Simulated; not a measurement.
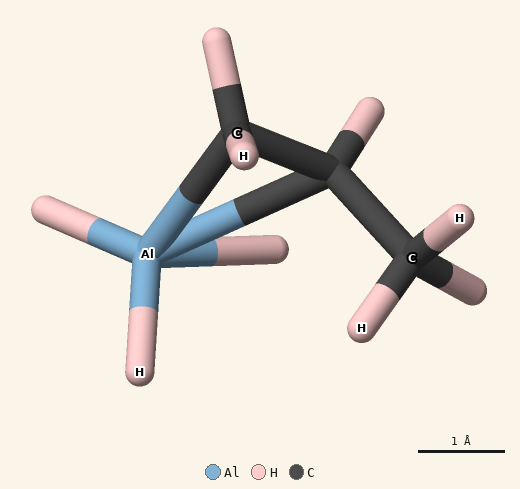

C3H9Al, before the constrained relaxation. A stick model, seen at a tilt.

The reaction that was planned forms Al1–C5, H2–C6 and breaks Al1–H2 (atoms numbered from 1 in input order).

Method: RKS PBE0-D4/def2-SVP.

Input
```yaml
crystal:
  periodic: [false, false, false]
  atoms:
    - {symbol: Al, position_ang: [0.400200, -0.733200, 1.555900]}
    - {symbol: H, position_ang: [-1.122400, -0.506500, 0.812400]}
    - {symbol: H, position_ang: [0.994400, -2.058300, 1.018900]}
    - {symbol: H, position_ang: [0.363000, -0.461200, 3.069400]}
    - {symbol: C, position_ang: [0.801900, 0.891800, 0.327400]}
    - {symbol: C, position_ang: [-0.492200, 0.575000, -0.226600]}
    - {symbol: C, position_ang: [-0.541000, -0.244500, -1.474000]}
    - {symbol: H, position_ang: [1.623900, 0.706100, -0.362600]}
    - {symbol: H, position_ang: [0.877200, 1.892500, 0.746200]}
    - {symbol: H, position_ang: [-1.303900, 1.279500, -0.089100]}
    - {symbol: H, position_ang: [0.098800, -1.121800, -1.353600]}
    - {symbol: H, position_ang: [-1.551100, -0.563200, -1.720200]}
    - {symbol: H, position_ang: [-0.148800, 0.343700, -2.304100]}
basis:
  gaussian: {orbitals: def2-SVP}
hamiltonian: {xc: pbe0, dispersion: d4}
relax: {f_tol: 0.04, max_steps: 150, escape_saddle: false, constraints: [{distance: [0, 4]}, {distance: [1, 5]}, {distance: [0, 1]}]}
```

Run as
```bash
dft run in.yaml --threads 4 --pin off --events-out ev --progress --plain --max-ram 9574MiB
```

**Where does the constrained relaxation end?**

The energy falls by 5.32 kcal/mol in 5 accepted moves (6 points after the start). Largest force component left free by the constraints: 0.72 eV/Å at the start, 0.031 eV/Å at the end. The line search rejected the trial step at point 3 of the run, counted from 0. The largest move after the best rigid fit is that of H4, 0.43 Å. By element the largest moves are H 0.43 Å, C 0.11 Å, Al 0.06 Å. Some distances before and after: Al1–C6 2.384 → 2.293 Å, Al1–H4 1.538 → 1.585 Å, Al1–H3 1.548 → 1.589 Å, C6–H10 1.084 → 1.097 Å. Bond angles that change, for instance: H4–Al1–C6 129.0° → 117.2°, H3–Al1–H4 120.1° → 129.6°, Al1–C6–H10 122.8° → 113.6°. The run took 12 s on 4 threads of Arm Neoverse V1, with other jobs on the host.

History of the run:

| step | E − E(0), kcal/mol | largest force component, eV/Å | note |
| --- | --- | --- | --- |
| 0 | 0.00 | 0.7163 |  |
| 1 | -4.20 | 0.3540 |  |
| 2 | -4.83 | 0.1672 |  |
| 3 | -4.63 | 0.3113 | rejected |
| 4 | -5.08 | 0.0801 |  |
| 5 | -5.27 | 0.0515 |  |
| 6 | -5.32 | 0.0306 |  |

Final geometry:

```xyz
13

Al    0.4251   -0.6818    1.5822
H    -1.0602   -0.6736    0.7359
H     1.0860   -2.0529    1.1257
H     0.0323   -0.1826    3.0347
C     0.8897    0.8656    0.2780
C    -0.4196    0.4972   -0.1943
C    -0.5839   -0.2119   -1.5085
H     1.7366    0.5976   -0.3633
H     0.9815    1.8198    0.8049
H    -1.2461    1.1668    0.0753
H     0.1402   -1.0335   -1.6111
H    -1.5950   -0.6190   -1.6406
H    -0.3866    0.5082   -2.3189
```

After the run, drawn alike:

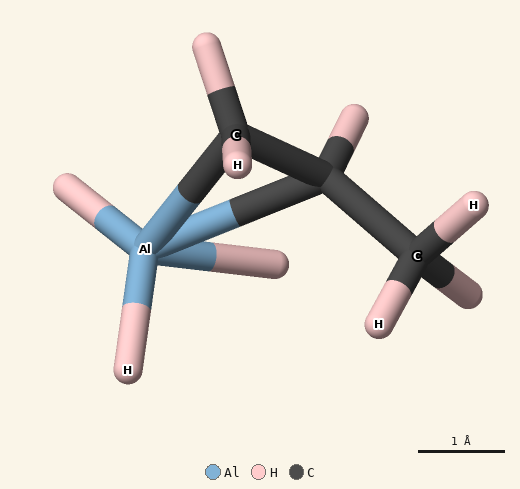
